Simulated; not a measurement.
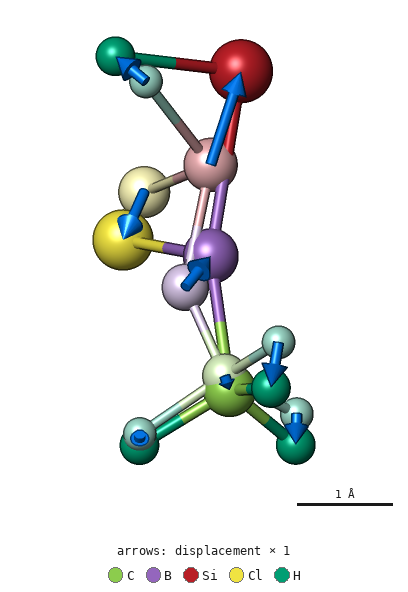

A relaxation of CH₄BClSi. The starting structure is drawn faded, the final one solid; blue arrows show the displacements, at their true length. The two geometries are superimposed by the best rigid fit.

A ball-and-stick model, seen from a free direction.

It is one of the separated reactants of a reaction.

All numbers below come from an electronic-structure code, RKS PBE-D4/def2-SVP.

Input file:
```yaml
crystal:
  periodic: [false, false, false]
  atoms:
    - {symbol: C, position_ang: [-0.013280, 1.025298, -0.251635]}
    - {symbol: B, position_ang: [0.205002, -0.004275, -0.027852]}
    - {symbol: Si, position_ang: [-0.225603, -1.175079, 0.609534]}
    - {symbol: Cl, position_ang: [-0.595967, -2.268982, -1.085053]}
    - {symbol: H, position_ang: [-1.077739, 1.111856, -0.714390]}
    - {symbol: H, position_ang: [-0.016373, 1.469904, 0.809843]}
    - {symbol: H, position_ang: [0.820039, 1.306485, -0.903426]}
    - {symbol: H, position_ang: [0.903922, -1.465207, 1.562979]}
basis:
  gaussian: {orbitals: def2-SVP}
hamiltonian: {xc: pbe, dispersion: d4}
relax: {f_tol: 0.03, max_steps: 250}
```

Command:
```bash
dft run in.yaml --threads 2 --pin off --events-out ev --progress --plain --max-ram 4352MiB
```

Which element moves most?

Silicon: up to 1.04 Å, against 0.73 Å for chlorine.

Describe the change and its energy.

After 14 accepted moves (17 points after the start) the energy has fallen by 1304.6 kJ/mol. Largest force component: 40 eV/Å at the start, 0.012 eV/Å at the end. The line search rejected the trial steps at points 10, 14, 16 of the run. The atom that moves furthest after the best rigid fit is Si3 (1.04 Å). Largest moves by element: Si 1.04 Å, Cl 0.73 Å, B 0.52 Å, H 0.49 Å, C 0.16 Å. Some distances before and after: C1–Si3 2.372 → 3.441 Å, B2–Cl4 2.625 → 1.857 Å, B2–Si3 1.401 → 1.977 Å, Si3–Cl4 2.051 → 2.624 Å. New bonds form: B2–Cl4 (2.62 → 1.86 Å). Bond angles that change, for instance: B2–Si3–H8 102.6° → 86.1°, B2–C1–H6 100.3° → 113.2°, H5–C1–H7 116.1° → 106.0°. Groups turn about C1–B2 by about 45°, B2–Si3 by about 25°. Cost: 54 s on 2 threads of Intel Xeon Platinum 8259CL @ 2.50GHz, on a shared host.
